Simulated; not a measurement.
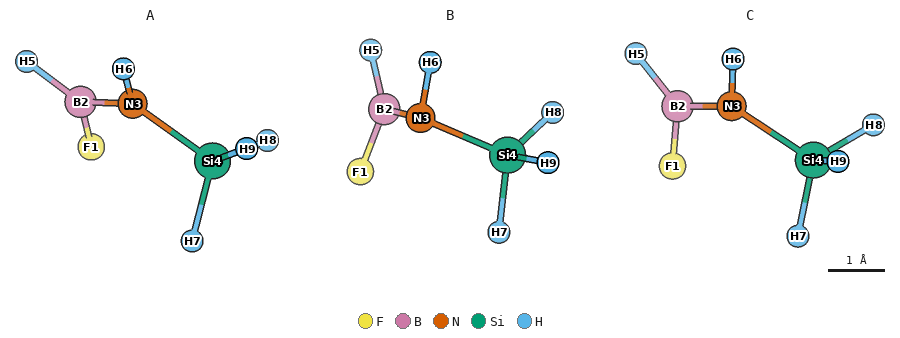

3 geometries from one relaxation of BSiNH5F (coarse preliminary run), in shuffled order. Style: ball-and-stick. Shown from a free direction.

The start comes from a force field.

Theory: RKS PBE-D4/def2-SVP. (force threshold 0.03 eV/Å; at most 200 steps)

Order the frames from highest to lowest energy.

B, C, A. They are steps 0, 4, 21, at +21.1 kcal/mol, +1.26 kcal/mol relative to the last. H5 moves most after the best rigid fit: 0.94 Å. Largest moves by element: H 0.94 Å, F 0.80 Å, N 0.48 Å, B 0.15 Å, Si 0.14 Å. Some distances before and after: B2–N3 1.527 → 1.413 Å, F1–B2 1.413 → 1.349 Å, Si4–H8 1.445 → 1.503 Å, N3–H6 1.078 → 1.024 Å. Bond angles that change, for instance: B2–N3–Si4 107.2° → 125.8°, Si4–N3–H6 105.3° → 117.5°, B2–N3–H6 105.4° → 116.7°. Over 19 accepted moves (21 points after the start) the energy falls by 21.1 kcal/mol. The largest force component goes from 3.2 to 0.029 eV/Å. The line search rejected the trial steps at points 14, 16 of the run, counted from 0. The forces were under the threshold at step 7 (counted from 0), but the run went on from there. Cost: 17 s on 2 threads of Intel Xeon 6975P-C, with other jobs on the host.
